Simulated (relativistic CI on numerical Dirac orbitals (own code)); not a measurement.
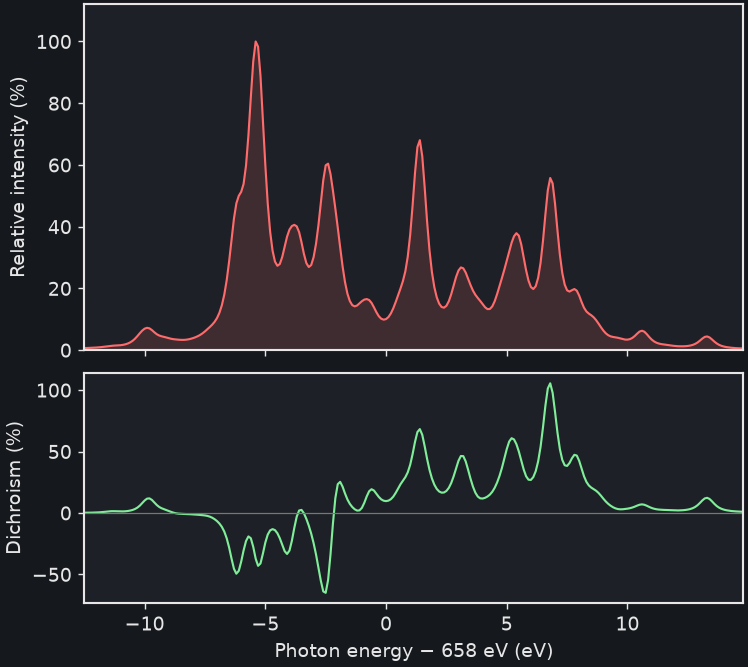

L₂,₃ X-ray absorption of Mn⁵⁺, [Ar] 3d², in no crystal field (free ion). Multiplet model: relativistic Dirac–Coulomb–Breit theory, one configuration a step, Slater integrals scaled by 1, 10 K, Voigt broadening (Lorentzian 0.6 eV, Gaussian 0.3 eV full widths), computed with a radial Dirac CI code. Dichroism is for the ground state at zero temperature, magnetised by an exchange field of 10 meV on Sz.

### Give the peaks, the centroid and the ground-state spin.

The main maxima lie at 648.1 eV (7), 652.6 eV (100), 654.2 eV (41), 655.6 eV (60), 657.2 eV (17), 659.4 eV (68), 661.1 eV (27), 663.4 eV (38), 664.8 eV (56) and 665.8 eV (20), heights in % of the largest; the centroid is at 657.8 eV. The ground state has S = 1.00. The circular dichroism (Δm = −1 less Δm = +1) is largest at 664.8 eV, 106 % of the isotropic maximum. The magnetised ground state has ⟨Lz⟩ = 2.73 and ⟨Sz⟩ = −0.73.

Known limits: free-ion energies, so absolute edge positions are off by a few eV from solids.
